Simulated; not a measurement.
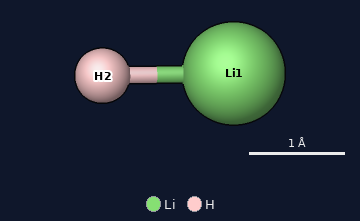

Figure 1. The structure as given in the input (ball-and-stick view, seen at a tilt; atoms are numbered from 1 in the order of the input). Sticks mark near contacts. Bond lengths as drawn: H–Li 1.39 Å.

## Run report: LiH, single-point calculation

- system: LiH
- method: PBE/aug-pcseg-1, RKS

**Input file**
```yaml
crystal:
  periodic: [false, false, false]
  atoms:
    - {symbol: Li, position_ang: [3.064000, -1.139750, -0.761050]}
    - {symbol: H, position_ang: [4.458020, -1.165210, -0.770880]}
basis:
  gaussian:
    orbitals: aug-pcseg-1.json
    ghost_atoms: [{symbol: N, position_ang: [-0.817230, 0.839230, -0.106540]}, {symbol: Si, position_ang: [-0.452740, 0.036140, 1.355120]}, {symbol: Cl, position_ang: [-0.478720, -1.866040, 0.605460]}, {symbol: H, position_ang: [-0.979260, 1.831140, -0.143150]}, {symbol: H, position_ang: [-1.210520, 0.366390, -0.908770]}]
hamiltonian: {xc: {name: PBE}}
```

Machine: 1 thread of Intel Xeon @ 2.70GHz, 189 GiB of memory available, shared host.

Command:
```bash
dft run in.yaml --threads 1 --pin off --max-ram 2610MiB --events-out events.jsonl --progress --plain --runs-dir runs
```

**Log**
```
Functional definition: PBE
  name "PBE"
  parameter kappa = 0.804
  parameter beta = 0.06672455060314922
  exchange = pbe_x(kappa = kappa, mu = beta*pi^2/3)
  correlation = pbe_c(beta = beta)
897 factors; their error is unknown
mean field evaluation 1: about -217.1131 eV, gradient 1.7e1 eV
mean field evaluation 2: about -215.2421 eV, gradient 1.9e1 eV
mean field evaluation 4: about -218.6691 eV, gradient 2.7e-1 eV
mean field evaluation 8: about -218.6487 eV, gradient 1.9e-4 eV
mean field -218.64869051 eV, -8.0351911709 hartree, gradient 3.6e-5 eV, S^2 0.000000; 0 other end points of the search recorded, 0 dependent functions left out
reference -218.64877071 eV, -8.0351941181 hartree; 2, 2 occupied and 115, 115 virtual orbitals, 897 factors
Total energy: -218.64877071 eV, -8.0351941181 hartree
```

**Summary**

- outcome: converged
- total energy: −8.035194 hartree
- basis functions: 117
- SCF solution under orbital rotations: stable
- wall time: 1.7 s
- peak memory: 0.14 GiB
